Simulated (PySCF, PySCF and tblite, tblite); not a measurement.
# C7H7FS: a path driven as rotation about a bond, and NMR exchange

How fast is rotation about a bond in C7H7FS (`FCSC1=C[C@@H]2[C@@H]3[C@H]1[C@H]23`), and when do the exchanging lines merge?

Programs: PySCF 2.14.0 with density-fitted response routines of our own, and tblite 0.8.0. All values are computed, except where a source is named. Atoms count from 0 throughout.

## 1. The starting structure

16 atoms, charge 0, multiplicity 1; geometry from: force field or distance geometry start.

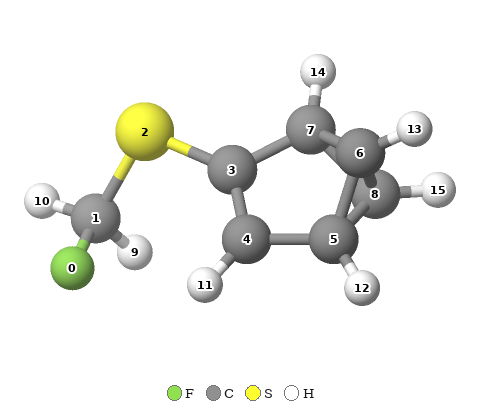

The starting geometry (fluorine green, carbon grey, sulfur yellow, hydrogen white), atoms numbered.

## 2. GFN2-xTB relaxation, start minimum

What the job is given:

```
{"job": {"xc": "GFN2-xTB", "basis": "xTB", "kind": "relax"}, "charge": 0, "multiplicity": 1}
F      3.080100    -0.877600    -0.742300
C      2.940500     0.162200     0.124300
S      1.723400     1.333300    -0.448700
C      0.270200     0.467400    -0.274600
C      0.009400    -0.837400    -0.505100
C     -1.431400    -1.013200    -0.208300
C     -2.143900     0.294400    -0.520500
C     -1.010800     1.049700     0.177600
C     -1.802900    -0.039100     0.897600
H      2.674100    -0.247000     1.119400
H      3.914600     0.649700     0.207600
H      0.671400    -1.604600    -0.879600
H     -1.917600    -1.966100    -0.304400
H     -3.184100     0.516400    -0.615600
H     -1.115500     2.094900     0.435100
H     -2.685100     0.025800     1.526200
```

Started as:

```sh
$ OMP_NUM_THREADS=1 python ens_run.py task.json out
```

This one command runs the whole study; its stages follow in the order run.

The log of the run:

```text
step      E/eV     max force
  0    -718.57769    1.731
  1    -718.67705    1.009
  2    -718.73863    0.892
  3    -718.80027    0.789
  4    -718.89851    1.063
  5    -719.00551    1.033
  6    -719.06383    0.578
  7    -719.09297    0.375
  8    -719.10188    0.299
  9    -719.10959    0.200
 10    -719.11422    0.138
 11    -719.11630    0.093
 12    -719.11747    0.085
 13    -719.11832    0.077
 14    -719.11891    0.077
 15    -719.11930    0.063
 16    -719.11961    0.048
 17    -719.11991    0.058
 18    -719.12025    0.072
 19    -719.12064    0.068
 20    -719.12114    0.067
 21    -719.12179    0.062
 22    -719.12257    0.078
 23    -719.12340    0.101
 24    -719.12417    0.084
 25    -719.12479    0.061
 26    -719.12536    0.060
 27    -719.12605    0.071
 28    -719.12701    0.088
 29    -719.12821    0.103
 30    -719.12956    0.118
 31    -719.13112    0.120
 32    -719.13287    0.111
 33    -719.13485    0.130
 34    -719.13696    0.122
 35    -719.13875    0.121
 36    -719.13866    0.200
 37    -719.14065    0.078
 38    -719.14119    0.060
 39    -719.14214    0.033
 40    -719.14228    0.032
 41    -719.14244    0.025
 42    -719.14253    0.023
 43    -719.14269    0.034
 44    -719.14285    0.047
 45    -719.14304    0.043
 46    -719.14319    0.032
 47    -719.14335    0.035
 48    -719.14354    0.037
 49    -719.14384    0.062
 50    -719.14430    0.073
 51    -719.14497    0.069
 52    -719.14577    0.080
 53    -719.14652    0.074
 54    -719.14710    0.059
 55    -719.14750    0.057
 56    -719.14783    0.054
 57    -719.14823    0.068
 58    -719.14871    0.084
 59    -719.14930    0.053
 60    -719.14990    0.043
 61    -719.15020    0.042
 62    -719.15040    0.038
 63    -719.15061    0.030
 64    -719.15074    0.026
 65    -719.15084    0.024
 66    -719.15092    0.021
 67    -719.15101    0.023
 68    -719.15109    0.023
 69    -719.15115    0.022
 70    -719.15119    0.014
 71    -719.15122    0.016
 72    -719.15127    0.019
 73    -719.15131    0.021
 74    -719.15136    0.020
 75    -719.15141    0.018
 76    -719.15147    0.020
 77    -719.15154    0.023
 78    -719.15160    0.024
 79    -719.15164    0.021
 80    -719.15168    0.016
 81    -719.15173    0.024
 82    -719.15179    0.020
 83    -719.15183    0.015
 84    -719.15186    0.014
 85    -719.15187    0.010
 86    -719.15188    0.008
 87    -719.15189    0.007
 88    -719.15190    0.007
 89    -719.15191    0.008
 90    -719.15192    0.005
 91    -719.15192    0.004
 92    -719.15192    0.003
 93    -719.15192    0.003
 94    -719.15193    0.003
```

The energy fell by 0.574 eV, and the atoms moved 0.32 Å (root mean square).

## 3. Relaxed scan, rotation

What the job is given:

```
{"job": {"xc": "GFN2-xTB", "basis": "xTB", "coordinate": [["t", [4, 3, 2, 1], 0.5], ["t", [7, 3, 2, 1], 0.5]], "kind": "drive"}, "charge": 0, "multiplicity": 1}
F      3.065157    -0.538241    -1.200297
C      2.960394     0.109696    -0.008678
S      1.704921     1.420133    -0.037273
C      0.245899     0.461558    -0.043730
C      0.029612    -0.843018    -0.231853
C     -1.446219    -1.003012    -0.102450
C     -2.128168     0.267616    -0.571791
C     -1.097529     1.072156     0.188166
C     -1.979541     0.040291     0.858969
H      2.697203    -0.628267     0.753265
H      3.919616     0.589062     0.200248
H      0.711642    -1.639425    -0.449032
H     -1.917293    -1.968311    -0.207458
H     -2.934504     0.501611    -1.233476
H     -1.207018     2.130116     0.367623
H     -2.631771     0.036980     1.706356
```

The log of the run:

```text
point  coordinate     E/eV
  0     93.300     -719.14317
  1    108.200     -719.12189
  2    123.200     -719.09660
  3    138.200     -719.07280
  4    153.300     -719.05900
  5    168.400     -719.04716
  6    183.500     -719.04913
  7    198.600     -719.07602
  8    213.500     -719.09908
  9    228.500     -719.11524
 10    243.300     -719.11498
 11    258.200     -719.09979
```

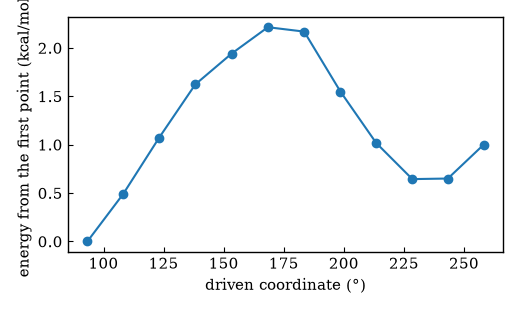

Energy along the scan.

## 4. Nudged elastic band, leg 1

Changed since step 3:

```diff
@@ -1,2 +1,2 @@
-{"job": {"xc": "GFN2-xTB", "basis": "xTB", "coordinate": [["t", [4, 3, 2, 1], 0.5], ["t", [7, 3, 2, 1], 0.5]], "kind": "drive"}, "charge": 0, "multiplicity": 1}
+{"job": {"xc": "GFN2-xTB", "basis": "xTB", "kind": "neb"}, "charge": 0, "multiplicity": 1}
 F      3.065157    -0.538241    -1.200297
```

The log of the run:

```text
image   E - E0 / eV
  0       0.0000
  1       0.0364
  2       0.0878
  3       0.1041
  4       0.0659
  5       0.0380
  6       0.0321
```

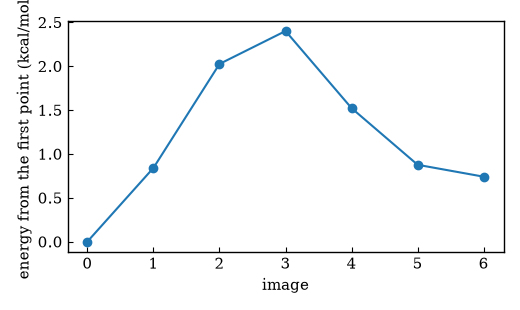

Energy along the band.

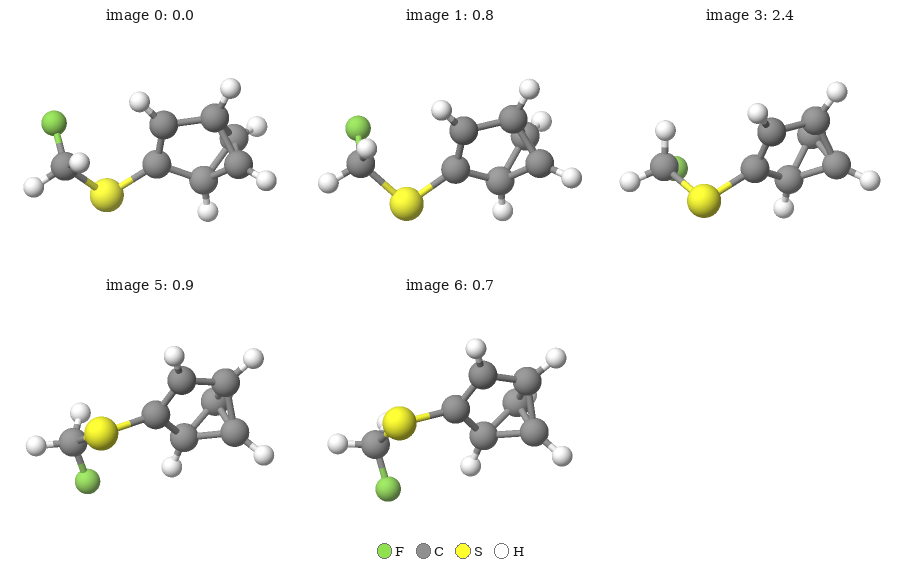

Images along the band, with energies in kcal/mol.

## 5. Saddle search, leg 1

What the job is given:

```
{"job": {"xc": "GFN2-xTB", "basis": "xTB", "kind": "saddle"}, "charge": 0, "multiplicity": 1}
F      2.269987     1.229181    -1.396765
C      2.777825     0.420896    -0.426978
S      1.901252     0.622830     1.158070
C      0.319251     0.018213     0.670445
C     -0.161861    -1.226316     0.663680
C     -1.551137    -1.095445     0.151073
C     -1.620207     0.084038    -0.802907
C     -0.782946     0.889114     0.168251
C     -2.104185     0.259858     0.556218
H      2.688583    -0.612010    -0.772035
H      3.817714     0.706578    -0.253924
H      0.308659    -2.144829     0.952348
H     -2.194770    -1.953586     0.032068
H     -2.008249     0.241995    -1.786377
H     -0.654002     1.955300     0.071309
H     -3.005914     0.604183     1.015525
```

The log of the run:

```text
step      E/eV     max force
  0    -719.04786   0.0187
  1    -719.04954   0.0943
  2    -719.04895   0.0256
  3    -719.04976   0.0226
  4    -719.05001   0.0631
  5    -719.05002   0.0072
  6    -719.05015   0.0112
  7    -719.05016   0.0124
  8    -719.05016   0.0010
lowest wavenumbers (cm-1): -38.2 52.2 121.9 222.7 255.1 358.6
```

Point group C1; 1 imaginary mode, 38i cm⁻¹, carried by F0, C4, S2, C7. Steps downhill from it reached both ends.

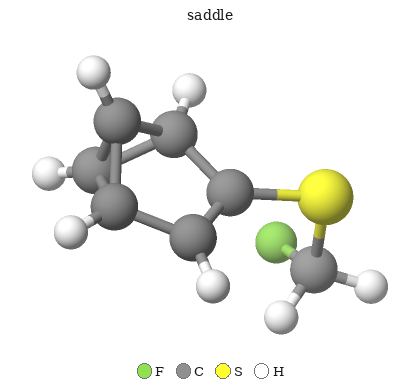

The saddle point.

## 6. Shieldings, start: PBE0/pcSseg-1

What the job is given:

```
{"job": {"kind": "nmr", "xc": "PBE0", "basis": "pcSseg-1", "pop": false}, "charge": 0, "multiplicity": 1}
F      3.065157    -0.538241    -1.200297
C      2.960394     0.109696    -0.008678
S      1.704921     1.420133    -0.037273
C      0.245899     0.461558    -0.043730
C      0.029612    -0.843018    -0.231853
C     -1.446219    -1.003012    -0.102450
C     -2.128168     0.267616    -0.571791
C     -1.097529     1.072156     0.188166
C     -1.979541     0.040291     0.858969
H      2.697203    -0.628267     0.753265
H      3.919616     0.589062     0.200248
H      0.711642    -1.639425    -0.449032
H     -1.917293    -1.968311    -0.207458
H     -2.934504     0.501611    -1.233476
H     -1.207018     2.130116     0.367623
H     -2.631771     0.036980     1.706356
```

The log of the run:

```text
coarse grid: 14656 points
cycle   1  E = -768.1273168484  dE =  1.833e+00  |g| = 5.439e-01  |ddm| = 4.007e+00
cycle   2  E = -768.0763083658  dE =  5.101e-02  |g| = 7.747e-01  |ddm| = 1.151e+00
cycle   3  E = -768.1879070796  dE = -1.116e-01  |g| = 6.524e-02  |ddm| = 6.772e-01
cycle   4  E = -768.1884739075  dE = -5.668e-04  |g| = 4.569e-02  |ddm| = 1.284e-01
cycle   5  E = -768.1889679784  dE = -4.941e-04  |g| = 1.433e-02  |ddm| = 6.110e-02
cycle   6  E = -768.1890153001  dE = -4.732e-05  |g| = 3.458e-03  |ddm| = 1.572e-02
cycle   7  E = -768.1890176338  dE = -2.334e-06  |g| = 9.193e-04  |ddm| = 3.395e-03
final grid: 139416 points
cycle   8  E = -768.2531214065  dE = -4.555e-05  |g| = 1.063e-02  |ddm| = 4.815e-02
cycle   9  E = -768.2530997128  dE =  2.169e-05  |g| = 1.437e-02  |ddm| = 2.693e-02
cycle  10  E = -768.2531489037  dE = -4.919e-05  |g| = 1.004e-03  |ddm| = 1.587e-02
cycle  11  E = -768.2531490958  dE = -1.921e-07  |g| = 5.508e-04  |ddm| = 1.724e-03
cycle  12  E = -768.2531491706  dE = -7.474e-08  |g| = 1.016e-04  |ddm| = 5.996e-04
cycle  13  E = -768.2531491724  dE = -1.827e-09  |g| = 4.424e-05  |ddm| = 1.391e-04
cycle  14  E = -768.2531491729  dE = -4.754e-10  |g| = 6.959e-06  |ddm| = 5.281e-05
converged SCF energy = -768.2531491729

GIAO shielding tensors (ppm)
atom      isotropic    diamagn.    paramagn.     s11        s22        s33       span
  0 F      391.571     474.923     -83.351    331.518    380.195    463.001    131.484
  1 C       93.725     243.783    -150.059     48.026     92.381    140.768     92.743
  2 S      419.066    1054.378    -635.312    214.424    444.794    597.979    383.555
  3 C       34.115     255.714    -221.598    -71.030     51.001    122.375    193.406
  4 C       57.671     246.126    -188.454    -45.022     72.129    145.906    190.928
  5 C      147.576     246.536     -98.960    119.680    122.019    201.028     81.348
  6 C      135.630     251.543    -115.912     29.672    182.039    195.180    165.508
  7 C      145.143     240.593     -95.449    114.899    124.739    195.792     80.893
  8 C      135.122     249.677    -114.555     27.743    181.834    195.788    168.045
  9 H       25.905      29.204      -3.299     21.070     26.739     29.906      8.836
 10 H       25.870      26.437      -0.567     20.083     26.177     31.349     11.265
 11 H       25.858      32.288      -6.430     23.337     25.607     28.630      5.292
 12 H       29.895      30.330      -0.435     23.970     26.776     38.939     14.969
 13 H       27.652      32.154      -4.502     20.915     25.936     36.106     15.191
 14 H       29.980      29.910       0.070     23.802     28.309     37.829     14.027
 15 H       27.686      31.674      -3.988     20.947     26.016     36.096     15.149
```

Wall time 85 s (1 thread of Intel Xeon at 2.50GHz, shared host); peak memory 0.86 GiB.

In short: HOMO -5.83 eV, LUMO 0.10 eV; dipole 2.00 D.

## 7. Shieldings, saddle of leg 1: PBE0/pcSseg-1

What the job is given:

```
{"job": {"kind": "nmr", "xc": "PBE0", "basis": "pcSseg-1", "pop": false}, "charge": 0, "multiplicity": 1}
F      2.391479     1.230789    -1.417214
C      2.780309     0.385609    -0.423066
S      1.888829     0.707457     1.132379
C      0.310320     0.075906     0.667698
C     -0.128413    -1.184041     0.646665
C     -1.522831    -1.095130     0.140445
C     -1.635534     0.093807    -0.797383
C     -0.824139     0.915101     0.183414
C     -2.121229     0.234519     0.565208
H      2.581206    -0.635404    -0.756648
H      3.841498     0.555744    -0.229211
H      0.375659    -2.088926     0.921811
H     -2.135647    -1.974158     0.012160
H     -2.032479     0.252070    -1.777414
H     -0.734660     1.986634     0.101638
H     -3.034366     0.540024     1.029517
```

The log of the run:

```text
coarse grid: 14656 points
cycle   1  E = -768.1313556176  dE =  1.804e+00  |g| = 5.265e-01  |ddm| = 3.968e+00
cycle   2  E = -768.0916191617  dE =  3.974e-02  |g| = 7.340e-01  |ddm| = 1.033e+00
cycle   3  E = -768.1873003177  dE = -9.568e-02  |g| = 5.653e-02  |ddm| = 5.851e-01
cycle   4  E = -768.1878751762  dE = -5.749e-04  |g| = 2.965e-02  |ddm| = 9.906e-02
cycle   5  E = -768.1880575777  dE = -1.824e-04  |g| = 1.221e-02  |ddm| = 4.311e-02
cycle   6  E = -768.1880909303  dE = -3.335e-05  |g| = 4.176e-03  |ddm| = 1.611e-02
cycle   7  E = -768.1880947995  dE = -3.869e-06  |g| = 8.963e-04  |ddm| = 4.183e-03
final grid: 139416 points
cycle   8  E = -768.2508985495  dE = -4.093e-05  |g| = 1.039e-02  |ddm| = 4.866e-02
cycle   9  E = -768.2508804966  dE =  1.805e-05  |g| = 1.372e-02  |ddm| = 2.600e-02
cycle  10  E = -768.2509247583  dE = -4.426e-05  |g| = 5.186e-04  |ddm| = 1.469e-02
cycle  11  E = -768.2509247976  dE = -3.922e-08  |g| = 3.149e-04  |ddm| = 8.966e-04
cycle  12  E = -768.2509248187  dE = -2.109e-08  |g| = 1.038e-04  |ddm| = 3.974e-04
cycle  13  E = -768.2509248211  dE = -2.395e-09  |g| = 3.483e-05  |ddm| = 1.281e-04
cycle  14  E = -768.2509248213  dE = -2.672e-10  |g| = 6.714e-06  |ddm| = 3.579e-05
converged SCF energy = -768.2509248213

GIAO shielding tensors (ppm)
atom      isotropic    diamagn.    paramagn.     s11        s22        s33       span
  0 F      371.699     475.069    -103.370    312.360    349.976    452.761    140.401
  1 C       83.691     240.908    -157.217     43.915     88.813    118.346     74.431
  2 S      463.079    1054.073    -590.994    289.689    422.381    677.167    387.478
  3 C       32.775     254.432    -221.658    -80.274     54.486    124.112    204.387
  4 C       36.686     247.080    -210.394    -76.731     48.867    137.921    214.652
  5 C      146.804     250.505    -103.701    118.971    121.551    199.890     80.919
  6 C      128.585     245.093    -116.508     11.059    179.142    195.553    184.494
  7 C      140.767     238.625     -97.858    105.492    121.996    194.813     89.321
  8 C      130.454     256.128    -125.674     17.374    178.784    195.205    177.831
  9 H       26.232      28.176      -1.944     21.025     27.565     30.106      9.081
 10 H       26.052      26.459      -0.406     20.678     26.393     31.086     10.409
 11 H       25.244      31.616      -6.372     23.177     24.746     27.810      4.633
 12 H       29.885      31.075      -1.191     24.154     26.589     38.911     14.757
 13 H       27.377      30.894      -3.517     20.660     25.996     35.476     14.815
 14 H       29.806      29.879      -0.073     24.284     28.194     36.941     12.656
 15 H       27.433      33.216      -5.783     20.736     26.025     35.538     14.802
```

It took 82 s on 1 thread of Intel Xeon at 2.50GHz, shared host; peak memory 0.89 GiB.

In short: HOMO -6.49 eV, LUMO -0.51 eV; dipole 2.10 D.

## 8. Shieldings, end: PBE0/pcSseg-1

What the job is given:

```
{"job": {"kind": "nmr", "xc": "PBE0", "basis": "pcSseg-1", "pop": false}, "charge": 0, "multiplicity": 1}
F      2.286991     2.114204    -0.428780
C      2.638916     0.797143    -0.445171
S      2.074930    -0.100589     1.034567
C      0.399383    -0.381920     0.617770
C     -0.375056    -1.425524     0.928845
C     -1.712133    -1.091352     0.369578
C     -1.527763    -0.224033    -0.864472
C     -0.481299     0.574468    -0.121146
C     -1.897975     0.411786     0.391622
H      2.203709     0.345564    -1.339388
H      3.729708     0.744739    -0.452865
H     -0.130088    -2.316696     1.468675
H     -2.550219    -1.764312     0.464632
H     -1.909026    -0.232051    -1.863563
H     -0.122071     1.525072    -0.482814
H     -2.667455     1.081411     0.712243
```

The log of the run:

```text
coarse grid: 14656 points
cycle   1  E = -768.1306676586  dE =  1.818e+00  |g| = 5.375e-01  |ddm| = 4.012e+00
cycle   2  E = -768.0808965500  dE =  4.977e-02  |g| = 7.657e-01  |ddm| = 1.101e+00
cycle   3  E = -768.1892596737  dE = -1.084e-01  |g| = 6.764e-02  |ddm| = 6.458e-01
cycle   4  E = -768.1898813367  dE = -6.217e-04  |g| = 4.869e-02  |ddm| = 1.308e-01
cycle   5  E = -768.1904442924  dE = -5.630e-04  |g| = 1.362e-02  |ddm| = 6.146e-02
cycle   6  E = -768.1904866048  dE = -4.231e-05  |g| = 3.358e-03  |ddm| = 1.629e-02
cycle   7  E = -768.1904887834  dE = -2.179e-06  |g| = 9.182e-04  |ddm| = 3.299e-03
final grid: 139416 points
cycle   8  E = -768.2534033163  dE = -4.111e-05  |g| = 1.041e-02  |ddm| = 4.798e-02
cycle   9  E = -768.2533832829  dE =  2.003e-05  |g| = 1.399e-02  |ddm| = 2.727e-02
cycle  10  E = -768.2534299165  dE = -4.663e-05  |g| = 5.116e-04  |ddm| = 1.573e-02
cycle  11  E = -768.2534299633  dE = -4.678e-08  |g| = 2.455e-04  |ddm| = 8.560e-04
cycle  12  E = -768.2534299749  dE = -1.165e-08  |g| = 9.356e-05  |ddm| = 3.171e-04
cycle  13  E = -768.2534299769  dE = -1.989e-09  |g| = 3.313e-05  |ddm| = 1.310e-04
cycle  14  E = -768.2534299771  dE = -2.467e-10  |g| = 8.375e-06  |ddm| = 3.821e-05
converged SCF energy = -768.2534299771

GIAO shielding tensors (ppm)
atom      isotropic    diamagn.    paramagn.     s11        s22        s33       span
  0 F      385.198     474.658     -89.460    329.387    362.920    463.289    133.902
  1 C       92.864     243.827    -150.962     44.772     92.274    141.547     96.775
  2 S      427.313    1053.212    -625.899    289.275    389.047    603.618    314.342
  3 C       35.523     255.914    -220.392    -71.376     55.392    122.552    193.928
  4 C       50.278     246.618    -196.340    -58.537     67.240    142.131    200.668
  5 C      147.399     254.712    -107.314    120.495    122.583    199.118     78.624
  6 C      136.593     247.226    -110.633     33.565    180.455    195.757    162.192
  7 C      144.595     238.470     -93.875    112.892    127.102    193.790     80.898
  8 C      130.574     251.911    -121.337     16.307    180.066    195.348    179.041
  9 H       25.992      28.818      -2.826     21.700     26.366     29.911      8.211
 10 H       25.985      26.251      -0.267     20.040     26.588     31.326     11.286
 11 H       25.700      31.800      -6.099     24.014     24.959     28.128      4.114
 12 H       29.917      31.925      -2.008     24.121     26.447     39.184     15.063
 13 H       27.749      31.447      -3.698     21.052     26.344     35.850     14.798
 14 H       29.564      30.023      -0.459     22.502     28.710     37.480     14.977
 15 H       27.543      32.488      -4.945     20.686     26.123     35.820     15.134
```

It took 95 s on 1 thread of Intel Xeon at 2.50GHz, shared host; peak memory 0.88 GiB.

In short: HOMO -5.95 eV, LUMO -0.14 eV; dipole 2.13 D.

(Part 1 of 2 ends here.)
